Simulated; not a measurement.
## Ionisation potential and electron affinity of WSi2N4/WSi2N4 (MoSi2N4 type bilayer)

Aim: where the band edges of WSi2N4/WSi2N4 (MoSi2N4 type bilayer) lie below the vacuum, level by level.

Main program and level: unnamed code; density functionals and G0W0, plane waves, PAW, Coulomb interaction cut off across the vacuum.

## 1. Starting point

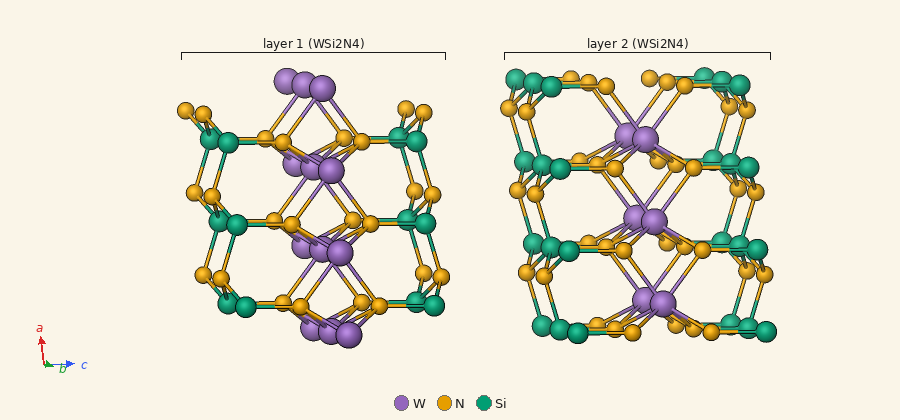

Start, viewed from the side, with the c axis across the page; tungsten purple, nitrogen orange, silicon teal. 3×2×1 cells are drawn. Bonds to atoms that aren't drawn are left out. Some periodic images of atoms are drawn too.

The cell holds 14 atoms: 2 W, 8 N and 4 Si. Cell: a = 2.882 Å, b = 2.882 Å, c = 57.600 Å, α = 90.0°, β = 90.0°, γ = 120.0°. It derives from N4Si2W1. Regions: layer 1 (WSi2N4), 7 atoms (1 W, 4 N and 2 Si); layer 2 (WSi2N4), 7 atoms (1 W, 4 N and 2 Si). Vacuum lies along c.

Structure file:

```xyz
14
Lattice="2.8823 0.0000 0.0000 -1.4412 2.4961 0.0000 0.0000 0.0000 57.6000" Properties=species:S:1:pos:R:3
W     0.0000    0.0000   23.6930
N     0.0000    1.6641   24.9350
N     0.0000    1.6641   22.4502
Si    0.0000    1.6641   26.6688
Si    0.0000    1.6641   20.7152
N     1.4412    0.8320   27.1732
N     1.4412    0.8320   20.2070
W     0.0000    1.6641   33.9070
N     0.0000    0.0000   35.1498
N     0.0000    0.0000   32.6650
Si    0.0000    0.0000   36.8848
Si    0.0000    0.0000   30.9312
N     1.4412    0.8320   37.3930
N     1.4412    0.8320   30.4268
```

The structure was relaxed with PBEsol-D3(BJ). In the band run's own cell and settings the largest force is 0.09 eV/Å. The runs that relaxed it are not among those shown. Spin-orbit coupling is left out unless a step names it. The Coulomb interaction is cut off across the vacuum.

## 2. PBEsol, 9×9×1 mesh

Levels along a band path, at the cheap level, show where the edges lie and whether the meshes to come will hold them.

This step: DFT, PBEsol, plane waves, PAW; PAW set soft_1.

File input.yaml:

```yaml
crystal:
  lattice:
    - [2.8823017228, 0.0, 0.0]
    - [-1.4411508614, 2.4961465133, 0.0]
    - [0.0, 0.0, 57.6]
  atoms:
    - { symbol: W, position: [0.0, 0.0, 0.4113375034] }
    - { symbol: "N", position: [0.3333333333, 0.6666666667, 0.4328991526] }
    - { symbol: "N", position: [0.3333333333, 0.6666666667, 0.3897601813] }
    - { symbol: Si, position: [0.3333333333, 0.6666666667, 0.4630005138] }
    - { symbol: Si, position: [0.3333333333, 0.6666666667, 0.3596381681] }
    - { symbol: "N", position: [0.6666666667, 0.3333333333, 0.4717574588] }
    - { symbol: "N", position: [0.6666666667, 0.3333333333, 0.3508165489] }
    - { symbol: W, position: [0.3333333333, 0.6666666667, 0.5886624966] }
    - { symbol: "N", position: [0.0, 0.0, 0.6102398187] }
    - { symbol: "N", position: [0.0, 0.0, 0.5671008474] }
    - { symbol: Si, position: [0.0, 0.0, 0.6403618319] }
    - { symbol: Si, position: [0.0, 0.0, 0.5369994862] }
    - { symbol: "N", position: [0.6666666667, 0.3333333333, 0.6491834511] }
    - { symbol: "N", position: [0.6666666667, 0.3333333333, 0.5282425412] }
  periodic: [true, true, false]
kpoints:
  mp_grid: { grid: [9, 9, 1] }
  band_path:
    path:
      - [0, 0, 0]
      - [0.5, 0, 0]
      - [0.3333333333333, 0.3333333333333, 0]
      - [0, 0, 0]
    npoints: 10
hamiltonian:
  xc: pbesol
  pseudopotentials: { kind: paw, paw: { folder: soft_1 }, xc_functional: pbe }
scf:
  occupations: { method: fermi_dirac, width: 0.02 }
  n_extra_bands: 8
output:
  eigenvalues: true
  forces: true
  stress: true
  write_density: true
  write_potential: true
  elf: true
  volumetric_format: npy
```

Run with:

```
$ dft run input.yaml --threads 3 --pin off --max-ram 92160MiB --backend cuda --events-out ev --progress --plain --runs-dir out --devices 1 --max-vram 13GiB
```

Numbers of over 12 decimals in the logs are rounded to 6 here.

Output:

```text
scf.n_extra_bands = 8 over 42 filled bands (N_el = 84.0): the run solves 50 bands
GPUs: using 1 of 1 available (devices: 1).
Engine: dft, x86_64-unknown-linux-gnu
Pseudopotentials: kind: paw
Pseudopotential: W, paw, valence charge 14, recommended cutoff 420 eV (normal), soft_1/W.paw
Pseudopotential: N, paw, valence charge 5, recommended cutoff 420 eV (normal), soft_1/N.paw
Pseudopotential: Si, paw, valence charge 4, recommended cutoff 420 eV (normal), soft_1/Si.paw
Functional definition: PBEsol
  exchange = pbesol_x
  correlation = pbesol_c
device memory: the entry about to start is reckoned to put 5.8 GiB on a device that reports 38.9 GiB free (of which the cap on the GPU budget leaves the run 13.0 GiB)
GPU FFT provider: cuFFT
GPU libraries: cuBLAS 13.8.2, cuFFT 12.4.0, cuSOLVER 12.3.4
Crystal: 14 atoms, lattice volume = 414.412 Å³
Basis set: ecut = 420 eV, 8101 PW (Γ), exchange–correlation on 40×40×800 points (8 copies of the dense FFT grid, shifted against one another)
Bands: 50, of which v1, the nominal top of the filled ones, is band 42 counted from 1 (41 counted from 0)
Symmetry: 12 space group operations
Space group: P-3m1 (ITA 164), of the structure as read, at distance tolerance 7.5e-5 Å
k-points: 12 of 81
Non-local potential: W, projectors of the file, l = 0: 3, l = 1: 2, l = 2: 2, l = 3: 1
Non-local potential: N, projectors of the file, l = 0: 2, l = 1: 2, l = 2: 1
Non-local potential: Si, projectors of the file, l = 0: 2, l = 1: 2, l = 2: 1
PAW form: soft (Blöchl's): semilocal exchange-correlation on the pseudo side does not see the compensation charge
PAW frozen core: W, regenerated for the run's functional, and the local potential with it (the file was generated under x = pbe(κ = 0.804, μ = 0.219515), c = pbe(β = 0.066725))
PAW frozen core: N, regenerated for the run's functional, and the local potential with it (the file was generated under x = pbe(κ = 0.804, μ = 0.219515), c = pbe(β = 0.066725))
PAW frozen core: Si, regenerated for the run's functional, and the local potential with it (the file was generated under x = pbe(κ = 0.804, μ = 0.219515), c = pbe(β = 0.066725))
PAW one-centre angular grid: W, 590 points (default); XC on 64 Gauss nodes
PAW one-centre angular grid: N, 110 points (default); XC on 64 Gauss nodes
PAW one-centre angular grid: Si, 110 points (default); XC on 64 Gauss nodes
Initial density: superposition of atomic densities (neutral atoms: chi_scale 0, normalization atom)
Initial wavefunctions: pseudopotential atomic-orbital guess
GPU buffer pool allocated for 160000 grid points (all kernels)
GPU transforms: local potential and band sums: pruned to the plane-wave sphere, on 20×20×400
Functional: x = pbesol(κ = 0.804, μ = 0.123457), c = pbesol(β = 0.046)
SCF iter   1: F=—  HF=-26058.092773 eV  |F-HF|=—  |Δ(HF+E_count)|=         —  Δρ=1.03e-1  dr2=4.74e1  ethr=3.10e-3  ⟨swp⟩=14.6  Hψ=4865  notcnv=0
preconditioner: auto → Resta (q_TF=auto, 2.091 Å⁻¹)  ε∞=2.3  [insulator: Δε(μ)=2.394 eV  Ē_g=12.983 eV  σ=0.020 eV  W_gap=1.00  n_scr=38 (ndim 8)  ℏωp=15.0 eV  f_vac=0.639  D(μ)=0.00/eV (n_scr^D=0)  ε∞_Penn≈2.3  vacuum switching on, ρ_ref=1.2e-2 e/Å³]
SCF iter   2: F=—  HF=-26045.522434 eV  |F-HF|=—  |Δ(HF+E_count)|=    1.26e1  Δρ=4.14e-2  dr2=7.40e0  ethr=3.10e-3  ⟨swp⟩=6.2  Hψ=2351  notcnv=0  defer=30
SCF iter   3: F=—  HF=-26044.287452 eV  |F-HF|=—  |Δ(HF+E_count)|=    1.23e0  Δρ=1.80e-2  dr2=9.35e-1  ethr=3.10e-3  ⟨swp⟩=5.2  Hψ=1572  notcnv=0  defer=30
SCF iter   4: F=—  HF=-26044.121555 eV  |F-HF|=—  |Δ(HF+E_count)|=   1.66e-1  Δρ=7.46e-3  dr2=1.56e-1  ethr=1.11e-3  ⟨swp⟩=3.8  Hψ=1145  notcnv=0  defer=30
SCF iter   5: F=—  HF=-26044.106412 eV  |F-HF|=—  |Δ(HF+E_count)|=   1.51e-2  Δρ=1.07e-3  dr2=9.13e-3  ethr=1.86e-4  ⟨swp⟩=3.8  Hψ=1353  notcnv=0  defer=30
SCF iter   6: F=—  HF=-26044.106501 eV  |F-HF|=—  |Δ(HF+E_count)|=   8.88e-5  Δρ=5.32e-4  dr2=1.54e-3  ethr=1.09e-5  ⟨swp⟩=5.1  Hψ=1535  notcnv=0  defer=30
SCF iter   7: F=—  HF=-26044.106957 eV  |F-HF|=—  |Δ(HF+E_count)|=   4.56e-4  Δρ=3.38e-4  dr2=1.94e-3  ethr=1.84e-6  ⟨swp⟩=4.2  Hψ=1501  notcnv=0  defer=30
SCF iter   8: F=—  HF=-26044.106835 eV  |F-HF|=—  |Δ(HF+E_count)|=   1.22e-4  Δρ=1.14e-4  dr2=1.08e-4  ethr=1.84e-6  ⟨swp⟩=3.1  Hψ=918  notcnv=0  defer=30
SCF iter   9: F=—  HF=-26044.106758 eV  |F-HF|=—  |Δ(HF+E_count)|=   7.76e-5  Δρ=4.50e-5  dr2=1.10e-5  ethr=1.28e-7  ⟨swp⟩=3.2  Hψ=1408  notcnv=0  defer=30
SCF iter  10: F=—  HF=-26044.106925 eV  |F-HF|=—  |Δ(HF+E_count)|=   1.68e-4  Δρ=1.19e-5  dr2=9.18e-7  ethr=1.31e-8  ⟨swp⟩=3.3  Hψ=1404  notcnv=0  defer=30
SCF iter  11: F=—  HF=-26044.106925 eV  |F-HF|=—  |Δ(HF+E_count)|=   3.27e-7  Δρ=5.02e-6  dr2=1.03e-7  ethr=1.19e-10  ⟨swp⟩=34.1  Hψ=9816  notcnv=0
SCF iter  12: F=-26044.106925 eV  HF=-26044.106925 eV  |F-HF|=4.10e-9  |Δ(HF+E_count)|=   5.00e-8  Δρ=1.66e-6  dr2=1.39e-8  ethr=1.19e-10  ⟨swp⟩=16.3  Hψ=7530  notcnv=0
SCF 1 converged in 12 iterations: F = -26044.106925 eV  dr2 = 1.39e-8
  Residual-converged pass: ⟨swp⟩=1.1  Hψ=659  notcnv=0  max |occ|·‖R‖ = 7.0e-9 eV (tolerance 1.0e-8 eV)  dr2=1.39e-8  dr2_onsite=4.88e-10  max |Δocc| = 0.0e0
[...]
device memory: the entry about to start is reckoned to put 4.1 GiB on a device that reports 42.4 GiB free (of which the cap on the GPU budget leaves the run 13.0 GiB)
NSCF: frozen V_eff on 31 k-points
WARN: The output density's exchange-correlation potential varies sharply where the density is thin. Do not read a vacuum level from v_tot or v_xc, or from such a field of the output density. On a cell that repeats whose density bears no net charge and no dipole along the vacuum's axis use v_es (v_loc + v_h of the components); under efield.dipole_correction with no amplitude use v_es + v_field, which holds any externa [...]
SCF converged after 12 iterations
Free energy (F): -26044.106925 eV
Harris-Foulkes:  -26044.106925 eV  (|F-HF|=4.10e-9)
Internal energy: -26044.106925 eV  (E = F + TS)
E sigma→0 (E₀):  -26044.106925 eV
Fermi energy:    -4.127058 eV
--- Per-component energies (eV) ---
  E_band       = -1730.950551
  E_kinetic    = 2076.781955
  E_local      = -711969.683150  (includes V_loc(G=0)·N_el)
  E_nonlocal   = 320.516805
  E_hartree    = 354804.771222
  E_xc         = -1237.734363
  E_vxc        = -1267.845033  (∫ρ·V_xc dr)
  E_paw        = -19881.959417  (= ΣΔE_a)
  E_vpaw       = -500.256018  (= ΣTr[D̂ρ^β])
  E_aug_tail   = 0.007234  (compensation charges beyond the density's cutoff)
  E_ewald      = 349842.398041
  E_core_change = 0.794749  (= ΣΔE_core)
  E_smearing   = -0.000000  (= −TS)
  E_closure    = -0.000000  (closes the sum)
  Σ components = -26044.106925   (vs F -26044.106925, Δ=0.00e0)
--- Forces (eV/Å), atoms counted from 1 ---
  atom   1  W      0.00000000     0.00000000    -0.02594879
  atom   2  N      0.00000000    -0.00000000     0.01173699
  atom   3  N      0.00000000    -0.00000000    -0.02200115
  atom   4  Si     0.00000000    -0.00000000     0.00625518
  atom   5  Si     0.00000000    -0.00000000    -0.08606519
  atom   6  N      0.00000000     0.00000000     0.00598651
  atom   7  N      0.00000000     0.00000000    -0.03766811
  atom   8  W     -0.00000000    -0.00000000     0.02594879
  atom   9  N     -0.00000000     0.00000000     0.02200115
  atom  10  N      0.00000000     0.00000000    -0.01173699
  atom  11  Si     0.00000000     0.00000000     0.08606519
  atom  12  Si    -0.00000000     0.00000000    -0.00625518
  atom  13  N      0.00000000    -0.00000000     0.03766811
  atom  14  N     -0.00000000    -0.00000000    -0.00598651
  max |Σ_I F_I| component: 4.63e-17 eV/Å
--- 2D stress c σ (N/m, compression-positive) ---
        7.231407      -0.000000       0.000000
       -0.000000       7.231407       0.000000
        0.000000       0.000000       0.000000
  P = ½ c Tr σ = 7.2314 N/m
--- Band table (eV; the first three rows and the last of 12) ---
  k-point 0: bands = [... 38 lower, -8.0370, -7.6761, -5.2124, -5.1405, -2.2194, -2.2194, -2.2193, -2.2193, ... 4 higher]
  k-point 1: bands = [... 38 lower, -7.7732, -7.5678, -5.4901, -5.4603, -2.4612, -2.3780, -2.2165, -2.2160, ... 4 higher]
  k-point 2: bands = [... 38 lower, -7.9016, -7.6517, -6.3021, -6.2921, -2.2887, -2.2094, -2.1174, -2.1166, ... 4 higher]
  k-point 11: bands = [... 38 lower, -7.8306, -7.6055, -5.5413, -5.5130, -3.0863, -3.0863, -0.4147, -0.4147, ... 4 higher]
```

It took 13 s on 1 × NVIDIA H100 80GB HBM3 (shared by 6 runs) with 3 threads of AMD EPYC 7R13 (Zen 3), shared host; peak memory 1.1 GiB.

Reading the cycles: dr2 is the Hartree energy of the density residual (eV), the measure of convergence; HF is the Harris–Foulkes estimate of the energy, which meets the free energy F at convergence.

This step gave:

* filled bands: 42
* gap: 2.054 eV
* valence top at: Γ
* conduction bottom at: K
* least direct gap: 2.427 eV
* cell height: 57.60 Å
* thickness between outer atoms: 17.19 Å
* ionisation potential (top face): 5.140 eV
* electron affinity (top face): 3.086 eV

The gap is indirect, with the least direct gap 0.37 eV higher.

The planar mean of the electrostatic potential energy oscillates, so the rows of the table below give means over windows of 2 Å about each position, cut where the curve ends. Its maxima inside the range that stand out by 2 % of the span (Å: eV): -7.1: -5.59, -3.2: -5.60, 0.0: -0.422, 3.2: -5.60, 7.1: -5.59. Its minima: -8.4: -23.9, -5.0: -24.0, -1.7: -24.0, 1.7: -24.0, 5.0: -24.0, 8.4: -23.9.

Table of planar mean of the electrostatic potential energy by height above the sheet's middle; means over each step:

```csv
height above the sheet's middle (Å),planar mean of the electrostatic potential energy (eV)
-14,-1.7e-4
-12,-0.00245
-10,-1.68
-8,-16.1
-6,-15.7
-4,-13.8
-2,-16.4
0,-1.61
2,-16.4
4,-13.8
6,-15.7
8,-16.1
10,-1.68
12,-0.00245
14,-1.7e-4
```

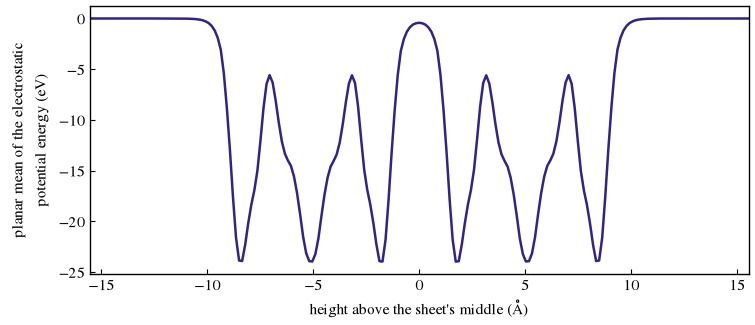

Planar mean of the electrostatic potential energy, plotted against height above the sheet's middle.

## 3. HSE06, 9×9×1 mesh

The screened hybrid is the usual rung above semilocal functionals: a quarter of exact exchange, cut off beyond a few ångström.

This step: DFT, HSE06, plane waves, PAW; PAW set soft_1.

Edit input.yaml of step 2 so:

```diff
@@ -24,13 +24,9 @@
   band_path:
-    path:
-      - [0, 0, 0]
-      - [0.5, 0, 0]
-      - [0.3333333333333, 0.3333333333333, 0]
-      - [0, 0, 0]
-    npoints: 10
+    path: [[0.0, 0.0, 0.0], [0.5, 0.0, 0.0], [0.3333333333, 0.3333333333, 0.0]]
+    npoints: 1
 hamiltonian:
-  xc: pbesol
-  pseudopotentials: { kind: paw, paw: { folder: soft_1 }, xc_functional: pbe }
+  xc: hse06
+  pseudopotentials: { kind: paw, paw: { folder: soft_1 } }
 scf:
-  occupations: { method: fermi_dirac, width: 0.02 }
+  occupations: { method: fixed }
   n_extra_bands: 8
@@ -38,7 +34 @@
   eigenvalues: true
-  forces: true
-  stress: true
-  write_density: true
-  write_potential: true
-  elf: true
-  volumetric_format: npy
```

Output:

```text
[...]
GPUs: using 1 of 1 available (devices: 1).
[...]
davidson cushion auto → on  (no smearing: the cushion is to keep the highest requested band from converging to the state above it; pin scf.eigensolver.cushion to override)
[...]
GPU FFT provider: cuFFT
GPU libraries: cuBLAS 13.8.2, cuFFT 12.4.0, cuSOLVER 12.3.4
Crystal: 14 atoms, lattice volume = 414.412 Å³
Basis set: ecut = 420 eV, 8101 PW (Γ)
Bands: 50, of which v1, the nominal top of the filled ones, is band 42 counted from 1 (41 counted from 0)
Symmetry: 12 space group operations
[...]
k-points: 12 of 81
[...]
GPU buffer pool allocated for 160000 grid points (all kernels)
[...]
iter 1 solved again at ethr=6.43e-2 eV; its pass at ethr=1.00e-1 eV (dr2=5.41e1 eV) is discarded
[...]
NSCF: frozen V_eff on 3 k-points
hybrid SCF converged: 2 outer / 10 inner (+10 warm-up), last move |dexx| = 1.97e-6 eV, tail = 1.34e-7 eV
Stability not checked: this state was not tested for a lower state beside it, because the functional holds exact exchange (a hybrid, or Hartree-Fock), whose exchange loop this test does not read (fock_operator; see scf.lower_state_search)
Free energy (F): -26403.596883 eV
Frozen-core exchange: fock
[...]
Internal energy: -26403.596883 eV  (E = F + TS)
E sigma→0 (E₀):  -26403.596883 eV
Fermi energy:    -5.561365 eV
[...]
--- Band table (eV; the first three rows and the last of 12) ---
  k-point 0: bands = [... 38 lower, -8.8517, -8.5693, -5.6259, -5.5614, -1.8017, -1.8017, -1.8017, -1.8017, ... 4 higher]
  k-point 1: bands = [... 38 lower, -8.6457, -8.4549, -5.9564, -5.9280, -2.0255, -1.9504, -1.8019, -1.8015, ... 4 higher]
  k-point 2: bands = [... 38 lower, -8.7998, -8.5507, -6.8377, -6.8293, -1.8594, -1.7850, -1.6958, -1.6950, ... 4 higher]
  k-point 11: bands = [... 38 lower, -8.7692, -8.5297, -5.9542, -5.9309, -2.9104, -2.9104, 0.2233, 0.2233, ... 4 higher]
  the weakly bound empty levels are not read free of the cell's end (exact_exchange)
```

It took 66 s on 1 × NVIDIA H100 80GB HBM3 (shared by 6 runs) with 3 threads; peak memory 2.6 GiB.

This step gave:

- gap: 2.651 eV
- valence top at: Γ
- conduction bottom at: K
- least direct gap: 3.021 eV
- cell height: 57.60 Å
- thickness between outer atoms: 17.19 Å
- ionisation potential (top face): 5.561 eV
- electron affinity (top face): 2.910 eV
- exact-exchange fraction: 0.25

The gap stands +0.60 eV against PBEsol.

(Continued in part 2 of 2.)

[Paths, hosts, dates, memory and timing lines, banners, echoed tables and standing remarks are left out of the program output.]

[Logs are printed without paths, hosts, clocks, repeated set-up lines and the standing remarks that a program may print on its own settings, such as how far it seeks lower states.]

[Runs of the session that timed out or met a known fault of the program may be left out.]

[Cells called generated may have been cut or substituted from an entry of the Crystallography Open Database or the Materials Project.]

[Hosts, paths, dates, database ids (printed as entryN), source tags and the programs' standing remarks are cut or masked in the printed files.]
